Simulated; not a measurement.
# 76SiO₂–24MgO (mol %) glass before and after relaxation

A 76SiO₂–24MgO (mol %) glass at 2.49 g/cm³. 94 atoms were melted at 4000 K with the pair potential of Pedone and co-workers (2006) and cooled to 300 K at 50 K/ps. After that the atoms were relaxed with PBE in the fixed cell. The plots compare the cell that the potential left with the relaxed one, as smoothed shares.

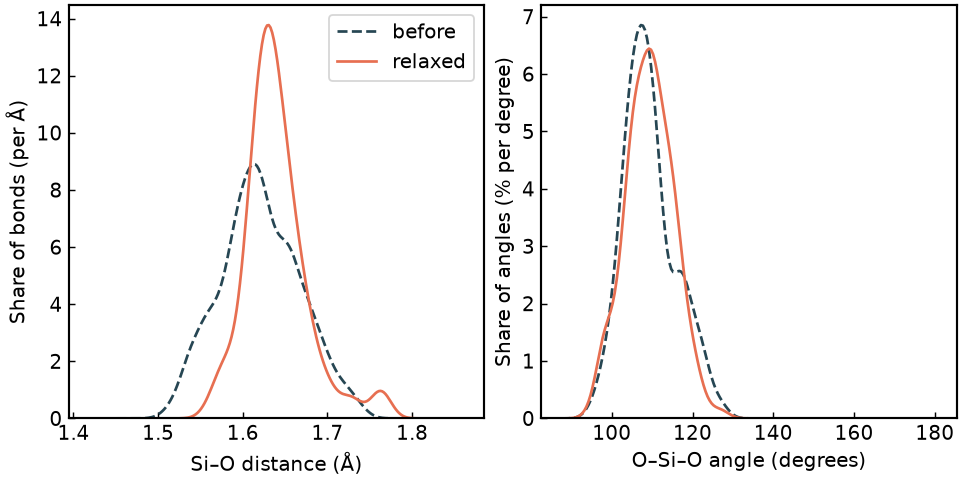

The mean Si–O bond goes from 1.621 to 1.640 Å, and its spread from 0.047 to 0.037 Å. The O–Si–O angles average 109.3° before and 109.4° after, with standard deviations of 6.4° and 5.9°. The relaxation frees 75 meV per atom; the start was a snapshot at 300 K, so about 39 meV of it is heat, and part of the first spread is thermal motion. No Si atom changes its number of O neighbours.

Values given without a source come from calculations.

Run times and hardware (PBE, Mg4Si13O30, 94 atoms, k-mesh 1×1×1, cutoff 420 eV), all on 4 threads of Arm Neoverse V2, shared host:

| run | wall time |
| --- | --- |
| SCF | 15 s |
| relaxation of atoms | 1.7 min |
